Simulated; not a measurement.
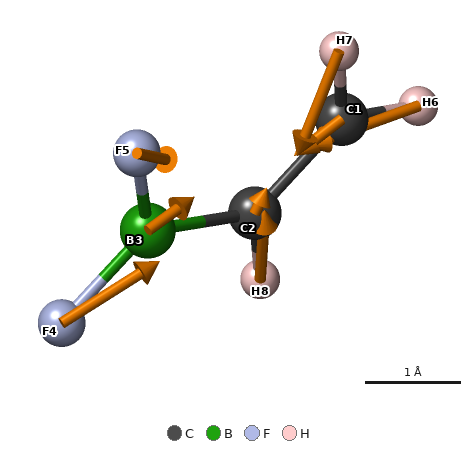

A relaxation of C₂H₃BF₂. The starting structure is drawn; orange arrows show the displacements, magnified 50 times. The two geometries are superimposed by the best rigid fit.

Style: ball-and-stick. Shown from a free direction.

The start comes from PBE-D4/def2-SVP.

Level of theory: RKS PBE0-D4/def2-TZVP.

The input:
```yaml
crystal:
  periodic: [false, false, false]
  atoms:
    - {symbol: C, position_ang: [-0.090092, 0.513874, 1.154881]}
    - {symbol: C, position_ang: [-0.502166, -0.203608, 0.087541]}
    - {symbol: B, position_ang: [0.395559, -0.391044, -1.166731]}
    - {symbol: F, position_ang: [-0.009522, -1.103846, -2.219271]}
    - {symbol: F, position_ang: [1.614366, 0.150113, -1.243763]}
    - {symbol: H, position_ang: [-0.718345, 0.656387, 2.050059]}
    - {symbol: H, position_ang: [0.905477, 0.990917, 1.171341]}
    - {symbol: H, position_ang: [-1.503077, -0.669891, 0.110043]}
basis:
  gaussian: {orbitals: def2-TZVP}
hamiltonian: {xc: pbe0, dispersion: d4}
relax: {f_tol: 0.005, max_steps: 150}
```

Question: What did the optimiser do to the structure, and how much energy did it gain?

Answer: The largest move after the best rigid fit is that of H6, 0.029 Å. By element the largest moves are H 0.029 Å, F 0.025 Å, B 0.014 Å, C 0.013 Å. Some distances before and after: C1–C2 1.350 → 1.332 Å, C1–H6 1.103 → 1.086 Å, B3–F5 1.336 → 1.323 Å, B3–F4 1.334 → 1.322 Å. The energy falls by 3.44 kJ/mol in 5 accepted moves (6 points after the start). Largest force component: 0.57 eV/Å at the start, 0.0018 eV/Å at the end. The line search rejected the trial step at point 2 of the run, counted from 0. The run took about 50 core-seconds on a shared host.
